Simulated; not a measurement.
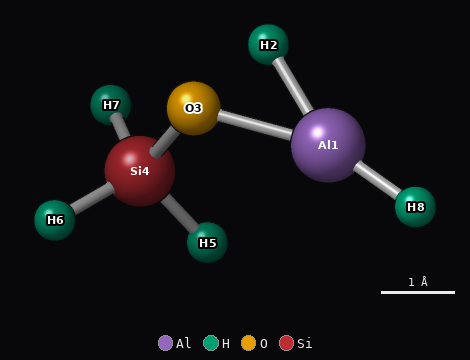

*The starting structure (ball-and-stick view, seen at a tilt; atoms are numbered from 1 in the order of the input). Sticks mark near contacts.*

# Geometry relaxation, with input and output: AlSiH5O

AlSiH5O, computed with RKS B3LYP-D4/def2-SVPD.

The input holds or restrains some coordinates. It belongs to a series of runs on one base structure; here: pulled along the bonds that form and break, towards end B. Figures and captions count atoms from 1; the log counts them from 0 in places.

### What the program printed
```
The last accepted step is kept in [file] (removed where the run ends without a failure and the disk answers)
Engine: dft, x86_64-unknown-linux-gnu
Functional definition: B3LYP
  parameter a0 = 0.2
  parameter ax = 0.72
  parameter ac = 0.81
  exchange = (1 - a0 - ax)*slater_x + ax*b88_x + a0*exact_x
  correlation = (1 - ac)*vwn_rpa_c + ac*lyp_c
980 factors; their error is unknown
mean field evaluation 1: about -16588.3088 eV, gradient 6.2e1 eV
mean field evaluation 2: about -16487.2395 eV, gradient 1.9e2 eV
mean field evaluation 4: about -16595.8998 eV, gradient 7.5e0 eV
mean field evaluation 8: about -16596.1238 eV, gradient 1.4e-1 eV
mean field evaluation 16: about -16596.2195 eV, gradient 8.4e-5 eV
mean field -16596.21948754 eV, -609.8998168455 hartree, gradient 1.4e-5 eV, S^2 0.000000; 0 other end points of the search recorded, 0 dependent functions left out
the calculation of the forces begins
reference -16596.21977037 eV, -609.8998272392 hartree; 20, 20 occupied and 91, 91 virtual orbitals, 980 factors
relax step   1: F+E_penalty+E_count = -16596.44180880 eV  Δ(F+E_penalty+E_count) = +0.000e0 eV  max|allowed force component| = 2.795e0 eV/Å  E_restraint = 32.05872733 eV  max|allowed force component, restraints' pulls added| = 4.646e1 eV/Å  Δτ_max = 0.0000 Å  (32 SCF iters, accepted)
  distance H 1 - O 2 = 1.3804 Å
  distance Al 0 - H 1 = 1.7600 Å
  distance Al 0 - O 2 = 1.9800 Å
these checks for a lower state are left out or cut short: starts, cluster_reference, orbital_swaps, neighbouring_geometries, increment
980 factors; their error is unknown
mean field -16595.25360574 eV, -609.8643213441 hartree, gradient 7.3e-6 eV, S^2 0.000000; 0 other end points of the search recorded, 0 dependent functions left out
[... from here on the field's lines of each further geometry are left out, up to the last ...]
relax step   2: F+E_penalty+E_count = -16595.51220853 eV  Δ(F+E_penalty+E_count) = +9.296e-1 eV  max|allowed force component| = 4.472e0 eV/Å  E_restraint = 17.30449333 eV  max|allowed force component, restraints' pulls added| = 3.144e1 eV/Å  Δτ_max = 0.1949 Å  (40 SCF iters, accepted)
relax step   3: F+E_penalty+E_count = -16595.00055261 eV  Δ(F+E_penalty+E_count) = +5.117e-1 eV  max|allowed force component| = 7.262e0 eV/Å  E_restraint = 6.15581607 eV  max|allowed force component, restraints' pulls added| = 1.520e1 eV/Å  Δτ_max = 0.1948 Å  (39 SCF iters, accepted)
relax step   4: F+E_penalty+E_count = -16596.07231905 eV  Δ(F+E_penalty+E_count) = -1.072e0 eV  max|allowed force component| = 6.739e0 eV/Å  E_restraint = 0.82855381 eV  max|allowed force component, restraints' pulls added| = 6.739e0 eV/Å  Δτ_max = 0.1950 Å  (39 SCF iters, accepted)
relax step   5: F+E_penalty+E_count = -16597.18845774 eV  Δ(F+E_penalty+E_count) = -1.116e0 eV  max|allowed force component| = 2.609e0 eV/Å  E_restraint = 0.03925983 eV  max|allowed force component, restraints' pulls added| = 2.609e0 eV/Å  Δτ_max = 0.1949 Å  (30 SCF iters, accepted)
relax step   6: F+E_penalty+E_count = -16597.71868387 eV  Δ(F+E_penalty+E_count) = -5.302e-1 eV  max|allowed force component| = 1.347e0 eV/Å  E_restraint = 0.03799882 eV  max|allowed force component, restraints' pulls added| = 1.765e0 eV/Å  Δτ_max = 0.1948 Å  (34 SCF iters, accepted)
relax step   7: F+E_penalty+E_count = -16597.81545444 eV  Δ(F+E_penalty+E_count) = -9.677e-2 eV  max|allowed force component| = 9.966e-1 eV/Å  E_restraint = 0.03044515 eV  max|allowed force component, restraints' pulls added| = 1.248e0 eV/Å  Δτ_max = 0.2000 Å  (32 SCF iters, accepted)
relax step   8: F+E_penalty+E_count = -16597.87587815 eV  Δ(F+E_penalty+E_count) = -6.042e-2 eV  max|allowed force component| = 7.321e-1 eV/Å  E_restraint = 0.01607009 eV  max|allowed force component, restraints' pulls added| = 4.781e-1 eV/Å  Δτ_max = 0.1969 Å  (30 SCF iters, accepted)
relax step   9: F+E_penalty+E_count = -16597.92323773 eV  Δ(F+E_penalty+E_count) = -4.736e-2 eV  max|allowed force component| = 7.064e-1 eV/Å  E_restraint = 0.01272766 eV  max|allowed force component, restraints' pulls added| = 3.555e-1 eV/Å  Δτ_max = 0.2000 Å  (29 SCF iters, accepted)
relax step  10: F+E_penalty+E_count = -16597.95358666 eV  Δ(F+E_penalty+E_count) = -3.035e-2 eV  max|allowed force component| = 7.457e-1 eV/Å  E_restraint = 0.01003841 eV  max|allowed force component, restraints' pulls added| = 1.488e-1 eV/Å  Δτ_max = 0.1946 Å  (30 SCF iters, accepted)
relax step  11: F+E_penalty+E_count = -16597.96638636 eV  Δ(F+E_penalty+E_count) = -1.280e-2 eV  max|allowed force component| = 7.651e-1 eV/Å  E_restraint = 0.01107165 eV  max|allowed force component, restraints' pulls added| = 2.331e-1 eV/Å  Δτ_max = 0.1927 Å  (32 SCF iters, accepted)
relax step  12: F+E_penalty+E_count = -16597.97113195 eV  Δ(F+E_penalty+E_count) = -4.746e-3 eV  max|allowed force component| = 7.356e-1 eV/Å  E_restraint = 0.01158432 eV  max|allowed force component, restraints' pulls added| = 1.216e-1 eV/Å  Δτ_max = 0.0856 Å  (32 SCF iters, accepted)
relax step  13: F+E_penalty+E_count = -16597.97539944 eV  Δ(F+E_penalty+E_count) = -4.267e-3 eV  max|allowed force component| = 6.980e-1 eV/Å  E_restraint = 0.01137165 eV  max|allowed force component, restraints' pulls added| = 2.247e-1 eV/Å  Δτ_max = 0.1839 Å  (31 SCF iters, accepted)
the calculation of the forces begins
reference -16597.71450391 eV, -609.9547576837 hartree; 20, 20 occupied and 91, 91 virtual orbitals, 980 factors
relax step  14: F+E_penalty+E_count = -16597.97824649 eV  Δ(F+E_penalty+E_count) = -2.847e-3 eV  max|allowed force component| = 6.657e-1 eV/Å  E_restraint = 0.01176745 eV  max|allowed force component, restraints' pulls added| = 8.660e-2 eV/Å  Δτ_max = 0.0613 Å  (31 SCF iters, accepted)
  distance H 1 - O 2 = 0.9841 Å
  distance Al 0 - H 1 = 2.7666 Å
  distance Al 0 - O 2 = 2.9716 Å
980 factors; their error is unknown
mean field evaluation 128: about -16597.7142 eV, gradient 8.9e-5 eV
```

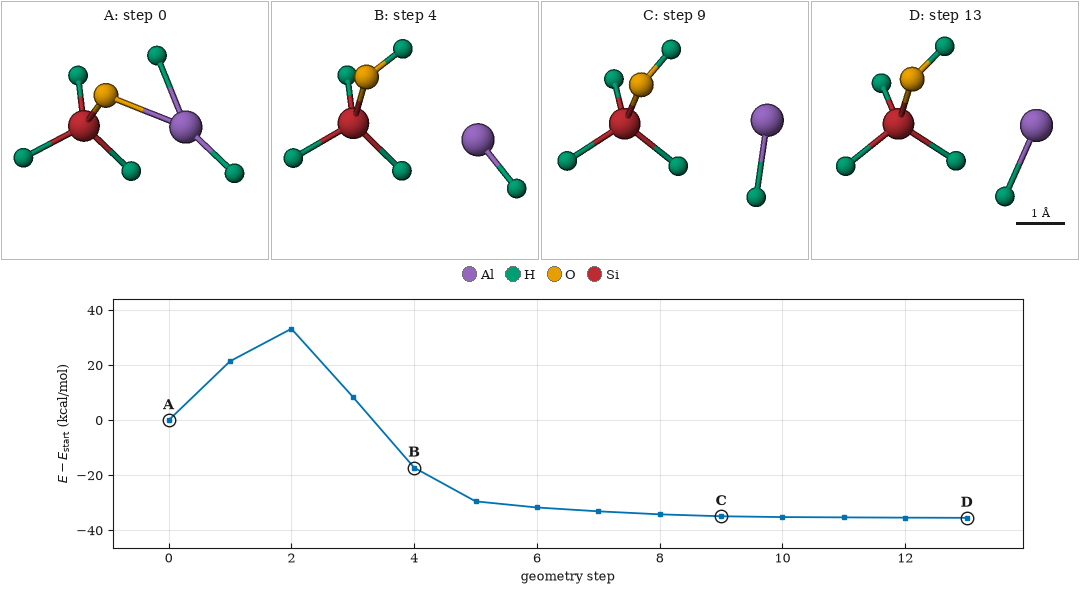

*Frames of the restrained relaxation (ball-and-stick view, seen at a tilt) above the curves, on which the letters mark them (the first geometry is step 0 here and step 1 in the log).*

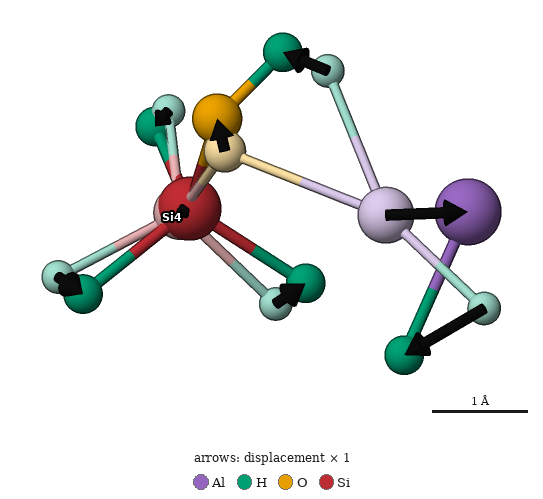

*Start (faint) and end (solid) with the displacements as black arrows, at true length (ball-and-stick view, seen at a tilt). The two geometries are laid on each other by the best rigid fit.*

The atom that moves furthest after the best rigid fit is H8 (1.03 Å). By element the largest moves are H 1.03 Å, Al 0.88 Å, O 0.35 Å, Si 0.13 Å. Among the contacts that change: Al1–H2 1.760 → 2.767 Å, Al1–O3 1.980 → 2.972 Å, H2–O3 1.380 → 0.984 Å, Al1–H8 1.560 → 1.657 Å. New bonds form: H2–O3 (1.38 → 0.98 Å). Bonds break: Al1–H2 (1.76 → 2.77 Å), Al1–O3 (1.98 → 2.97 Å). Among the angles that change: O3–Si4–H6 109.5° → 105.4°. After 13 geometry steps the energy has fallen by 35.4 kcal/mol. The largest force component goes from 2.8 to 0.67 eV/Å. (Atoms are counted from 1 in the order of the input.)

```
mean field -16597.71421528 eV, -609.9547470767 hartree, gradient 7.5e-6 eV, S^2 0.000000; 1 other end points of the search recorded, 0 dependent functions left out
the calculation of the forces begins
reference -16597.71450391 eV, -609.9547576837 hartree; 20, 20 occupied and 91, 91 virtual orbitals, 980 factors
Total energy: -16597.97853513 eV, -609.9644606519 hartree
Atom 0 at    -0.829482    -0.097418     0.255859 Å, force     0.154382     0.002751    -0.033046 eV/Å
Atom 1 at     1.639760     0.006637     1.499388 Å, force     0.512270     0.089956    -0.665722 eV/Å
Atom 2 at     2.111136     0.091558     0.639676 Å, force    -0.640020    -0.169646     0.656414 eV/Å
Atom 3 at     2.684651    -1.336351    -0.077485 Å, force     0.000338     0.042171     0.034172 eV/Å
Atom 4 at     1.537096    -2.229434    -0.421829 Å, force     0.026113     0.020683     0.010903 eV/Å
Atom 5 at     3.403649    -0.901644    -1.300497 Å, force    -0.032755    -0.015254     0.036098 eV/Å
Atom 6 at     3.595458    -2.060316     0.856683 Å, force    -0.021363     0.019415    -0.039624 eV/Å
Atom 7 at    -0.555568    -0.174533    -1.376795 Å, force     0.001034     0.009924     0.000805 eV/Å
Dipole moment:     0.062292    -0.179322     0.151868 e Å
```

### Trajectory as extended XYZ (Å, eV, eV/Å), 14 frames, from step=1 to step=14
```
8
Properties=species:S:1:pos:R:3:forces:R:3 step=1 energy=-16596.44181
Al    0.0000    0.0000    0.0000    1.2649   0.3277   2.7947
H     1.0658    0.0000    1.4006   -1.6611  -0.0195   0.5349
O     1.9504    0.0000    0.3409   -0.1788   0.2590  -2.0034
Si    2.7963   -1.3760   -0.1211    0.7023   0.2495   0.2017
H     1.8688   -2.3514   -0.6867   -0.4686  -0.5054  -0.3133
H     3.7971   -1.0195   -1.1226    0.3430   0.0010  -0.4694
H     3.4593   -1.9546    1.0439    0.2102  -0.2679   0.4124
H    -1.3510    0.0000   -0.7800   -0.2120  -0.0445  -1.1575
8
Properties=species:S:1:pos:R:3:forces:R:3 step=2 energy=-16595.51221
Al   -0.1694    0.0028   -0.0963    3.9426   0.1998   4.4717
H     1.1791   -0.0001    1.4593    0.1102  -0.1538  -1.8314
O     2.0171    0.0042    0.3985   -1.3782   0.6553   0.2915
Si    2.8038   -1.3779   -0.1201    0.5680   0.0531   0.5160
H     1.8660   -2.3536   -0.6883   -0.4136  -0.3558  -0.2722
H     3.7996   -1.0196   -1.1258    0.2881   0.0550  -0.4789
H     3.4612   -1.9572    1.0465    0.3068  -0.4386   0.3505
H    -1.3707   -0.0003   -0.7988   -3.4238  -0.0149  -3.0471
8
Properties=species:S:1:pos:R:3:forces:R:3 step=3 energy=-16595.00055
Al   -0.3471    0.0039   -0.1761    6.4914   0.0488   5.5718
H     1.3314   -0.0032    1.4696    2.3163  -0.2677  -3.6509
O     2.0981    0.0113    0.5079   -2.0069   0.7444   2.6492
Si    2.8074   -1.3764   -0.1116    0.2650  -0.0235   0.8171
H     1.8623   -2.3550   -0.6901   -0.3262  -0.1050  -0.1725
H     3.8008   -1.0185   -1.1294    0.1185   0.2099  -0.3308
H     3.4653   -1.9635    1.0492    0.4041  -0.6346   0.2840
H    -1.4314   -0.0002   -0.8445   -7.2621   0.0278  -5.1679
8
Properties=species:S:1:pos:R:3:forces:R:3 step=4 energy=-16596.07232
Al   -0.4893    0.0020   -0.2182    5.8752  -0.0594   4.8291
H     1.5241   -0.0101    1.4404    1.4920  -0.2203  -2.0998
O     2.1752    0.0193    0.6456   -0.8055   0.2549   1.1498
Si    2.8071   -1.3711   -0.0901    0.0573   0.2387   0.8549
H     1.8575   -2.3514   -0.6909   -0.2295   0.1666  -0.0117
H     3.7979   -1.0119   -1.1300   -0.0893   0.2905  -0.0728
H     3.4747   -1.9798    1.0541    0.4389  -0.7397   0.2139
H    -1.5605    0.0015   -0.9360   -6.7390   0.0685  -4.8634
8
Properties=species:S:1:pos:R:3:forces:R:3 step=5 energy=-16597.18846
Al   -0.5625   -0.0048   -0.1824    2.0025  -0.0911   2.2379
H     1.6363   -0.0072    1.4448    0.3144  -0.1569  -0.6390
O     2.2545    0.0320    0.6882    0.0504   0.0963  -0.2034
Si    2.8254   -1.3764   -0.0632    0.1478   0.2663   0.5767
H     1.8493   -2.3317   -0.6845   -0.1591   0.2743   0.1199
H     3.7911   -0.9970   -1.1281   -0.0981   0.1921   0.0510
H     3.5010   -2.0242    1.0628    0.3508  -0.6656   0.1029
H    -1.7085    0.0078   -1.0627   -2.6089   0.0847  -2.2460
8
Properties=species:S:1:pos:R:3:forces:R:3 step=6 energy=-16597.71868
Al   -0.6852   -0.0189   -0.0319   -0.0861  -0.0676   0.5807
H     1.6825    0.0090    1.4276    0.8099  -0.0253  -1.3474
O     2.2678    0.0483    0.6176   -0.5629  -0.1453   0.9663
Si    2.8842   -1.3923   -0.0231   -0.0660   0.1952   0.0419
H     1.8481   -2.2844   -0.6475   -0.0249   0.1527   0.1697
H     3.8031   -0.9765   -1.1157    0.0445   0.0113   0.1133
H     3.5703   -2.1278    1.0666    0.1076  -0.1736  -0.0304
H    -1.7841    0.0411   -1.2187   -0.2221   0.0525  -0.4941
8
Properties=species:S:1:pos:R:3:forces:R:3 step=7 energy=-16597.81545
Al   -0.7351    0.0329    0.0872   -0.2634  -0.0272   0.2832
H     1.6892    0.0048    1.4380    0.5453   0.0153  -0.9966
O     2.2362    0.0498    0.6135   -0.4014  -0.1440   0.7306
Si    2.8619   -1.3847   -0.0284    0.0249   0.0782  -0.0096
H     1.8011   -2.2649   -0.6169   -0.0367   0.0957   0.1175
H     3.7630   -0.9650   -1.1325    0.0196   0.0184   0.0727
H     3.5913   -2.1430    1.0229    0.0259  -0.0581  -0.0176
H    -1.6209   -0.0314   -1.3087    0.0857   0.0217  -0.1802
8
Properties=species:S:1:pos:R:3:forces:R:3 step=8 energy=-16597.87588
Al   -0.7854    0.0578    0.1932   -0.3175  -0.0456  -0.1561
H     1.6818    0.0013    1.4387    0.3931   0.0220  -0.7321
O     2.1866    0.0454    0.5954   -0.3110  -0.0712   0.6003
Si    2.8426   -1.3787   -0.0371    0.0253  -0.0523  -0.0410
H     1.7626   -2.2561   -0.5824   -0.0176   0.0210   0.0496
H     3.7278   -0.9557   -1.1507   -0.0023   0.0309   0.0351
H     3.6093   -2.1431    0.9890   -0.0345   0.0488  -0.0041
H    -1.4386   -0.0722   -1.3710    0.2646   0.0464   0.2482
8
Properties=species:S:1:pos:R:3:forces:R:3 step=9 energy=-16597.92324
Al   -0.8248    0.0279    0.2559   -0.1087  -0.0262  -0.0145
H     1.6760    0.0173    1.4300    0.3897   0.0132  -0.7064
O     2.1504    0.0522    0.5692   -0.3904  -0.0473   0.6359
Si    2.8141   -1.3752   -0.0510   -0.0176  -0.0290  -0.0800
H     1.7296   -2.2535   -0.5846    0.0046   0.0067   0.0440
H     3.6979   -0.9518   -1.1648   -0.0012   0.0146   0.0211
H     3.5834   -2.1265    0.9805   -0.0240   0.0402   0.0171
H    -1.2399   -0.0918   -1.3601    0.1475   0.0278   0.0829
8
Properties=species:S:1:pos:R:3:forces:R:3 step=10 energy=-16597.95359
Al   -0.8698    0.0106    0.3139    0.0274  -0.0191  -0.1257
H     1.6626    0.0156    1.4212    0.4300   0.0108  -0.7457
O     2.1007    0.0471    0.5402   -0.5024  -0.0160   0.7282
Si    2.7894   -1.3744   -0.0703   -0.0431  -0.0222  -0.0107
H     1.7118   -2.2774   -0.5708    0.0197  -0.0047  -0.0004
H     3.6661   -0.9448   -1.1865   -0.0165  -0.0027  -0.0003
H     3.5715   -2.0908    0.9763   -0.0054   0.0330   0.0058
H    -1.0456   -0.0875   -1.3490    0.0903   0.0210   0.1488
8
Properties=species:S:1:pos:R:3:forces:R:3 step=11 energy=-16597.96639
Al   -0.9080   -0.0140    0.3526    0.1554  -0.0075  -0.2326
H     1.6419    0.0186    1.4109    0.4525   0.0068  -0.7170
O     2.0594    0.0457    0.5205   -0.5794  -0.0192   0.7651
Si    2.7610   -1.3742   -0.0808   -0.0141  -0.0012  -0.0437
H     1.7002   -2.3032   -0.5668    0.0050  -0.0048   0.0323
H     3.6193   -0.9460   -1.2113   -0.0049   0.0055   0.0005
H     3.5679   -2.0524    0.9725   -0.0163   0.0128  -0.0002
H    -0.8551   -0.0759   -1.3227    0.0019   0.0076   0.1956
8
Properties=species:S:1:pos:R:3:forces:R:3 step=12 energy=-16597.97113
Al   -0.8896   -0.0208    0.3317    0.1570  -0.0075  -0.1251
H     1.6430    0.0152    1.4327    0.4584   0.0317  -0.6916
O     2.0731    0.0584    0.5493   -0.6080  -0.0285   0.7356
Si    2.7413   -1.3637   -0.0826    0.0100  -0.0135  -0.0124
H     1.6598   -2.2796   -0.5459   -0.0065  -0.0072   0.0257
H     3.5749   -0.9342   -1.2297    0.0008   0.0080  -0.0103
H     3.5662   -2.0568    0.9473   -0.0132   0.0068  -0.0112
H    -0.7819   -0.1200   -1.3278    0.0015   0.0102   0.0892
8
Properties=species:S:1:pos:R:3:forces:R:3 step=13 energy=-16597.97540
Al   -0.8411   -0.0709    0.2743    0.1467  -0.0011  -0.0185
H     1.6460    0.0107    1.4888    0.5095   0.0811  -0.6980
O     2.1085    0.0885    0.6231   -0.6439  -0.1498   0.6775
Si    2.6963   -1.3395   -0.0810    0.0215   0.0104   0.0432
H     1.5594   -2.2297   -0.4657    0.0272   0.0271   0.0246
H     3.4531   -0.9081   -1.2828   -0.0351  -0.0067   0.0401
H     3.5784   -2.0660    0.8805   -0.0345   0.0258  -0.0582
H    -0.6139   -0.1864   -1.3621    0.0085   0.0132  -0.0106
8
Properties=species:S:1:pos:R:3:forces:R:3 step=14 energy=-16597.97825
Al   -0.8295   -0.0974    0.2559    0.1544   0.0028  -0.0330
H     1.6398    0.0066    1.4994    0.5123   0.0900  -0.6657
O     2.1111    0.0916    0.6397   -0.6400  -0.1696   0.6564
Si    2.6847   -1.3364   -0.0775    0.0003   0.0422   0.0342
H     1.5371   -2.2294   -0.4218    0.0261   0.0207   0.0109
H     3.4036   -0.9016   -1.3005   -0.0328  -0.0153   0.0361
H     3.5955   -2.0603    0.8567   -0.0214   0.0194  -0.0396
H    -0.5556   -0.1745   -1.3768    0.0010   0.0099   0.0008
```

The run was set up as follows.

### Input
```yaml
crystal:
  periodic: [false, false, false]
  atoms:
    - { symbol: Al, position_ang: [0.0, 0.0, 0.0] }
    - { symbol: H, position_ang: [1.0658, 0.0, 1.4006] }
    - { symbol: O, position_ang: [1.9504, 0.0, 0.3409] }
    - { symbol: Si, position_ang: [2.7963, -1.376, -0.1211] }
    - { symbol: H, position_ang: [1.8688, -2.3514, -0.6867] }
    - { symbol: H, position_ang: [3.7971, -1.0195, -1.1226] }
    - { symbol: H, position_ang: [3.4593, -1.9546, 1.0439] }
    - { symbol: H, position_ang: [-1.351, 0.0, -0.78] }
basis:
  gaussian: { orbitals: def2-SVPD }
hamiltonian:
  xc: b3lyp
  dispersion: d4
relax:
  f_tol: 0.15
  max_steps: 25
  restrain:
    - { distance: [1, 2], at: 1.01, k: 30.0 }
    - { distance: [0, 1], at: 2.76, k: 30.0 }
    - { distance: [0, 2], at: 2.98, k: 30.0 }
```

Launched with:
```bash
dft run input.yaml --threads 4 --pin off --max-ram 5120MiB --backend cpu --events-out ev --progress --plain --runs-dir out
```

### Results in brief

| quantity | value |
| --- | --- |
| outcome | converged under the restraints of the input |
| total energy | −16597.9785 eV |
| mean-field energy | −16597.7145 eV |
| largest force (length of the vector) at the end, held atoms and coordinates included | 0.932 eV/Å |
| hardware | 4 threads of Intel Xeon (Granite Rapids), 32 GiB of memory available, shared host |
| wall time | 10 s (CPU time 37 s) |
| peak memory | 0.23 GiB |
